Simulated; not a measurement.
**C3H2F4 ((1e)-1,3,3,3-tetrafluoro-1-propene): methods side by side**

C3H2F4 has 9 atoms, charge 0, and is taken as a singlet. As SMILES, `F/C=C/C(F)(F)F`. The shape was relaxed beforehand at PBE0/def2-SVP.

```xyz
9

F     0.5955   -2.0636    1.4165
C     0.5534   -1.1627    0.4541
C    -0.2486   -0.1051    0.5124
C    -0.2914    0.9084   -0.5773
F    -1.5170    1.0035   -1.1026
F     0.0306    2.1233   -0.1220
F     0.5517    0.6156   -1.5736
H     1.2349   -1.3799   -0.3737
H    -0.9092    0.0605    1.3662
```

Each level gives the dissociation energy of the C4–C3 bond into doublet CF3 and doublet C2H2F (shapes relaxed at PBE0/def2-SVP, no zero-point term) (eV). The values are calculated.

```
           level                    kind  program  value (eV)  CPU time (all runs)
     HF/def2-SVP            Hartree–Fock  unnamed        3.78                1.8 s
  SVWN5/def2-SVP                     LDA  unnamed        5.80                2.8 s
    PBE/def2-SVP                     GGA  unnamed        4.96                5.2 s
 r2SCAN/def2-SVP                meta-GGA  unnamed        4.82                 11 s
PBE0-D4/def2-SVP           global hybrid  unnamed        5.04                6.4 s
wB97M-V/def2-SVP  range-separated hybrid  unnamed        5.29                 27 s
 B2PLYP/def2-SVP           double hybrid  unnamed        4.96                9.8 s
    MP2/def2-SVP     perturbation theory  unnamed        5.35                2.6 s
```

The values span 3.78 to 5.80 eV. Spin contamination of the reference (⟨S²⟩ at least 0.1 too high) touches HF/def2-SVP, MP2/def2-SVP. Hartree–Fock misses the correlation of the electron pair that is broken and comes out low. Measured bond enthalpies also hold zero-point and thermal terms, a few tenths of an eV less. CPU times are rough (shared hosts): they show what a rung costs within a factor of a few.

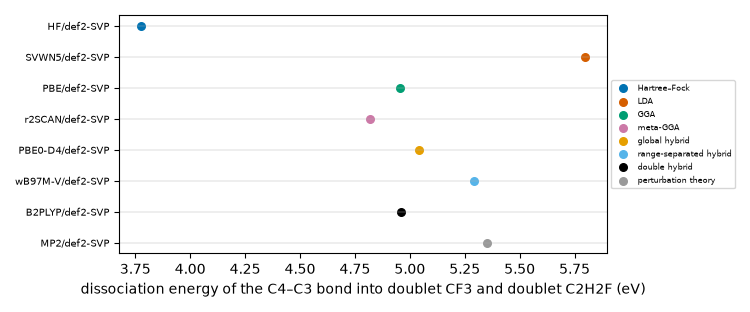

The values of the table, level by level.

Run times: 24 timed runs behind this (inputs of 4 to 9 atoms) needed 0.28 to 15 s of wall time each (median 1.7 s), on one thread of Arm Neoverse V1. Launch command of the longest: `dft run molecule.yaml --threads 1 --pin off --max-ram 3480MiB --events-out events.jsonl --progress --plain --runs-dir runs`. The machines were shared, and the program was a development build.
